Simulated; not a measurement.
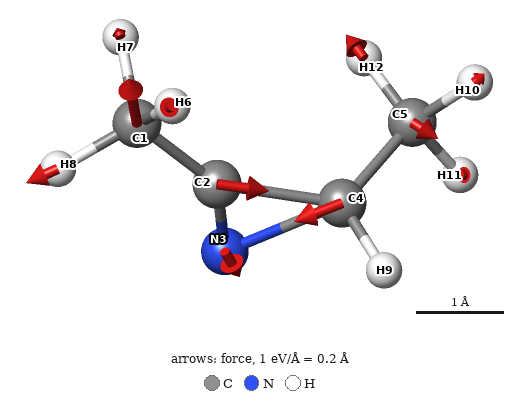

Starting geometry of C4H7N (coarse preliminary run) with the computed forces as red arrows. The picture is a ball-and-stick view, seen at a tilt.

The start comes from a force field.

Theory: RKS PBE-D4/def2-SVP.

Input file:
```yaml
crystal:
  periodic: [false, false, false]
  atoms:
    - {symbol: C, position_ang: [-1.880900, -0.165900, 0.163200]}
    - {symbol: C, position_ang: [-0.565600, -0.382800, 0.507700]}
    - {symbol: N, position_ang: [0.199400, -1.258200, 0.934100]}
    - {symbol: C, position_ang: [0.799400, 0.179500, 0.495400]}
    - {symbol: C, position_ang: [1.627200, 0.207200, -0.699200]}
    - {symbol: H, position_ang: [-2.148300, 0.959200, 0.263400]}
    - {symbol: H, position_ang: [-2.068200, -0.406300, -0.886000]}
    - {symbol: H, position_ang: [-2.559500, -0.684600, 0.784400]}
    - {symbol: H, position_ang: [1.071300, 0.790500, 1.370100]}
    - {symbol: H, position_ang: [1.751500, 1.249200, -0.995400]}
    - {symbol: H, position_ang: [2.602200, -0.180800, -0.402000]}
    - {symbol: H, position_ang: [1.248500, -0.362100, -1.501700]}
basis:
  gaussian: {orbitals: def2-SVP}
hamiltonian: {xc: pbe, dispersion: d4}
relax: {f_tol: 0.03, max_steps: 200}
```

Run as
```bash
dft run in.yaml --threads 4 --pin off --events-out ev --progress --plain --max-ram 10444MiB
```

Is this structure relaxed? If not, where do the atoms go?

Answer. It isn't relaxed: the largest force vector, on C1, is 4.72 eV/Å. The final displacements have little in common with the starting forces (cosine between the two patterns 0.15). The energy falls by 13.6 kcal/mol in 9 geometry steps. The largest force component goes from 3.4 to 0.016 eV/Å. The largest move after the best rigid fit is that of H6, 0.48 Å. Largest moves by element: H 0.48 Å, N 0.17 Å, C 0.12 Å. Some distances before and after: C1–C2 1.377 → 1.477 Å, N3–C4 1.618 → 1.548 Å, C4–C5 1.454 → 1.512 Å, C5–H12 1.054 → 1.109 Å. Bond angles that change, for instance: C1–C2–C4 145.2° → 150.6°, C5–C4–H9 120.1° → 115.0°, C4–C5–H11 106.2° → 111.0°. Among other motions, torsion angles change about C1–C2 by about 30°.

Run time: the run behind this (12 atoms in its input) needed 8.5 s of wall time on 4 threads of Arm Neoverse V2. The host was shared, and the program was a development build.
